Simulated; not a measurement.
# The potential across honeycomb GeS bilayer, like faces together

Honeycomb GeS bilayer, like faces together between vacuum on both sides (r²SCAN-D4, 18 × 18 k-points in the plane). The curve is the electrostatic potential energy of an electron, averaged over planes parallel to the surface; zero is the valence edge.

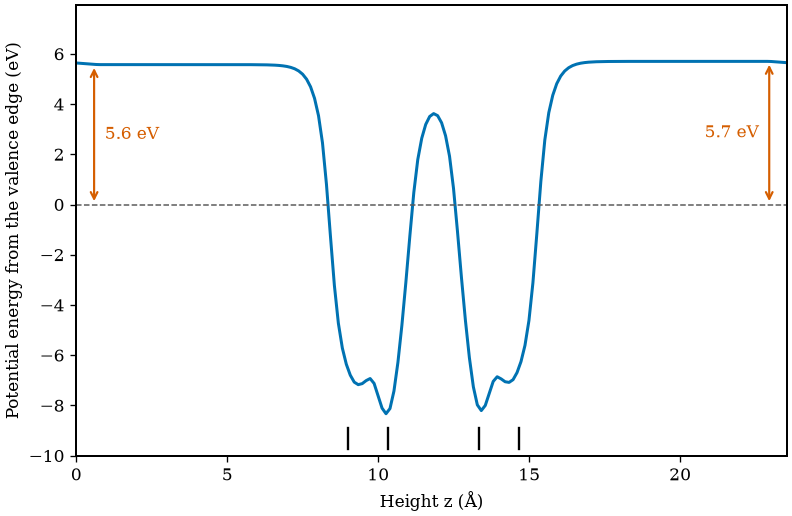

Away from the layers the potential is flat, and its height above the valence edge is the ionisation energy: 5.7 eV on the upper face and 5.6 eV on the lower one. The difference of 0.1 eV is the step that the slab's dipole makes between its two sides. The ticks at the foot mark the four atomic layers, 5.7 Å from the first to the last. Near the atoms the curve depends on how their cores are smoothed; only its flat parts count here. The sheet is a model: the run doesn't tell whether it can be made.

Values given without a source come from calculations.

The run (SCF, bands and DOS, r2SCAN-D4, GeS, 4 atoms, k-mesh 18×18×1, cutoff 500 eV) took 17 s on 4 threads of Intel Xeon 6975P-C (Granite Rapids), shared host.
